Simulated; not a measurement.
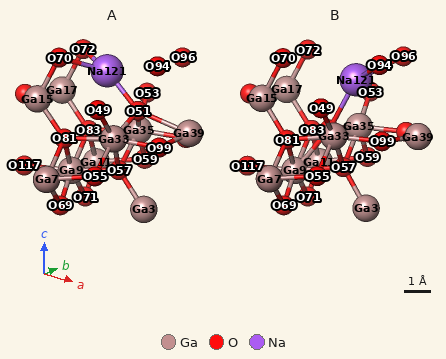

Two geometries of a defect cell of composition Ga48O72Na, drawn at one scale. One is the start of a relaxation, the other its converged end. The picture is a ball-and-stick view of the atoms within 4.2 Å of the atom that moves most (axes of the cell of the calculation (origin shifted)), seen slightly off an axis.

Level of theory: DFT, PBEsol, PAW, plane waves. Settings: plane-wave cutoff 420 eV; k-point mesh 1 × 1 × 1; mesh shifted by (0.25, 0.25, 0.25); collinear spin; atoms relaxed in a fixed cell; force threshold 0.03 eV/Å; at most 80 steps.

Q: Which one is relaxed?

A: Structure A is the relaxed one. After 13 geometry steps the energy has fallen by 12.110 eV per cell of the calculation. The largest force component goes from 16 to 0.013 eV/Å. The atom that moves furthest is an O atom (1.53 Å along [1 0 1]). By element the largest moves are O 1.53 Å, Na 1.13 Å, Ga 0.30 Å. The cell doesn't change. Some distances before and after: Ga–O 2.195 → 3.693 Å, Ga–O 3.681 → 2.270 Å, O–O 1.588 → 2.500 Å, Na–O 3.096 → 2.189 Å. New bonds form, among them: Ga–O (3.68 → 2.27 Å), Na–O (3.08 → 2.19 Å), Na–O (3.10 → 2.19 Å). Bonds break, among them: Ga–O (2.19 → 3.69 Å), Na–O (2.23 → 3.05 Å), Na–O (2.25 → 3.05 Å). Bond angles that change, for instance: O–Ga–O 65.3° → 104.7°, O–Ga–O 130.1° → 168.0°, O–Ga–O 131.6° → 168.0°. The program noted that the starting moments weren't kept. Cost: 26 s on 1 × NVIDIA GB200 with 8 threads of Arm Neoverse-V2, peak memory 2.3 GiB.
